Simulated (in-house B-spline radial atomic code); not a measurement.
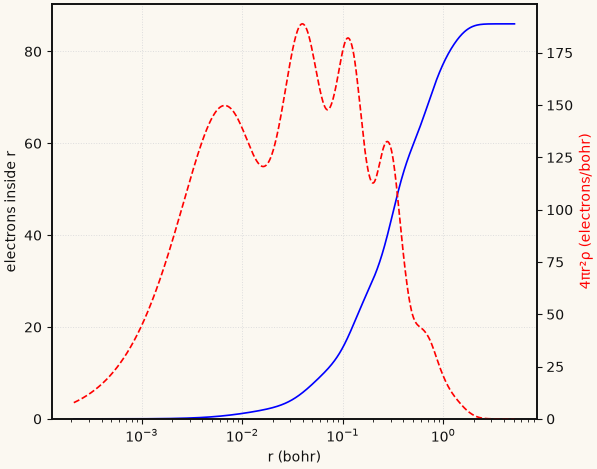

The americium ion Am⁹⁺ in the configuration [Xe] 4f14 5d10 5f3 6s2 6p3 (high spin). Method: scalar-relativistic (spin-free one-electron X2C) BLYP, spin-polarised, spherical fractional occupations, Fermi nucleus, basis-set limit; computed with an in-house B-spline radial code. Radial functions and radii carry no picture-change correction.

```
Z = 95
electrons = 86.0
configuration = [Xe] 4f14 5d10 5f3 6s2 6p3
hamiltonian = x2c
method = b88,lyp
spin_polarised = True
nucleus = fermi
rms_radius = 5.9048
mass_number = 243
atomic_mass = 243.061379889
speed_of_light = 137.035999084
```

The plot shows the number of electrons inside radius r (solid) and the radial density 4πr²ρ (dashed).

What does the plot show?

The count levels off at 86 electrons. Half of them lie within 0.301 bohr, 90 % within 1.00 bohr and 99 % within 1.84 bohr. The radial density has minima at 0.016, 0.071 and 0.20 bohr, where the count stands at 2.0, 10.8 and 30.4; these part the shells that the density resolves.

Time and hardware: the calculation behind this took 0.27 s on one thread (processor not recorded).
